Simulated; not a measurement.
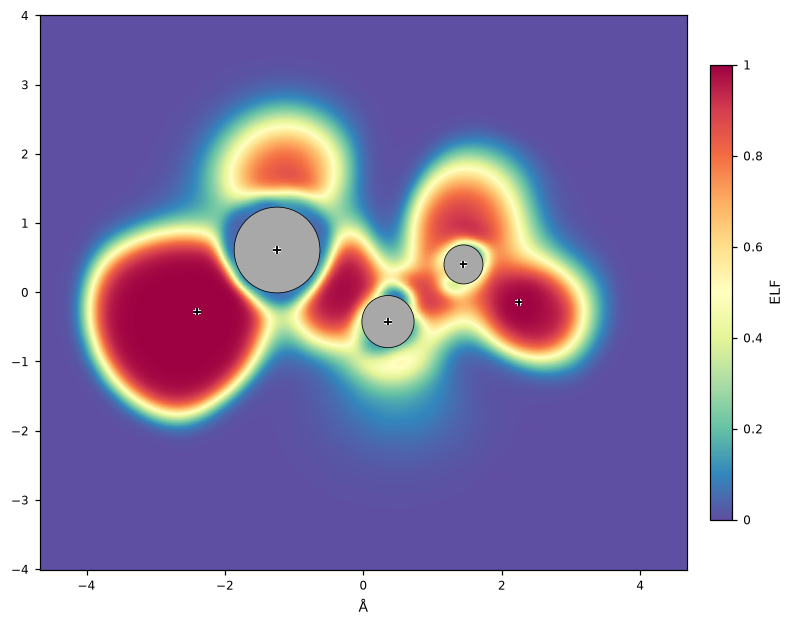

The ELF on a plane through atoms (crosses mark nuclei in the plane; grey discs cover the cores).

These are results of RKS PBE0-D4/def2-TZVPP, not measurements.

Candidates:
A. CH$_{4}$Cl$_{2}$O$_{2}$Si (SMILES OC(O)(Cl)[SiH2]Cl)
B. C$_{3}$H$_{4}$AlClO$_{3}$ (SMILES [OH][Al-]1([Cl])[O]C=CC=[O+]1)
C. C$_{2}$H$_{5}$FSn

Q: Which candidate gave the map?

A: Candidate A: CH$_{4}$Cl$_{2}$O$_{2}$Si on the plane of atoms C2, O1 and H7, which holds O, C, Si and H. C–O (1.37 Å): the ELF peaks at about 0.90 between the atoms, as expected for a shared but strongly polarised pair. C–Si (1.91 Å): the ELF peaks at about 1 between the atoms (a covalent bond).

Cost: 3 timed runs behind this (PBE0-D4/def2-TZVPP single point; inputs of 9 to 12 atoms) needed 1.8 to 8.5 s of wall time each, on 4 to 8 threads of AMD EPYC or Arm Neoverse V2. The hosts were shared, and the program was a development build.
